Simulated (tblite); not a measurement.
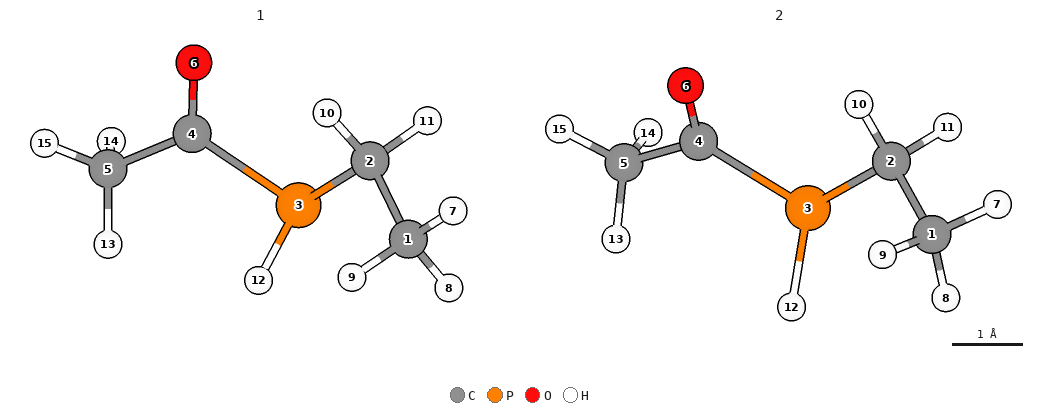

Two geometries of C4H9OP, drawn at one scale. One is the start of a relaxation, the other its converged end. The picture is a ball-and-stick view, seen at a tilt.

Level of theory: tblite, GFN2-xTB geometry optimisation, gas phase. 

> Which geometry has the lower energy?

Structure 1 is the relaxed one. After 89 geometry steps the energy has fallen by 19.1 kcal/mol. The largest move after the best rigid fit is that of O6, 0.65 Å. By element the largest moves are O 0.65 Å, H 0.56 Å, P 0.26 Å, C 0.26 Å. Near-neighbour distances that change, for instance: P3–H12 1.444 → 1.399 Å, C5–H14 1.131 → 1.090 Å, C1–H7 1.117 → 1.088 Å, C2–P3 1.834 → 1.859 Å. Bond angles that change, for instance: C4–P3–H12 111.4° → 91.3°, C2–P3–H12 114.7° → 97.1°, C2–P3–C4 107.4° → 99.2°.
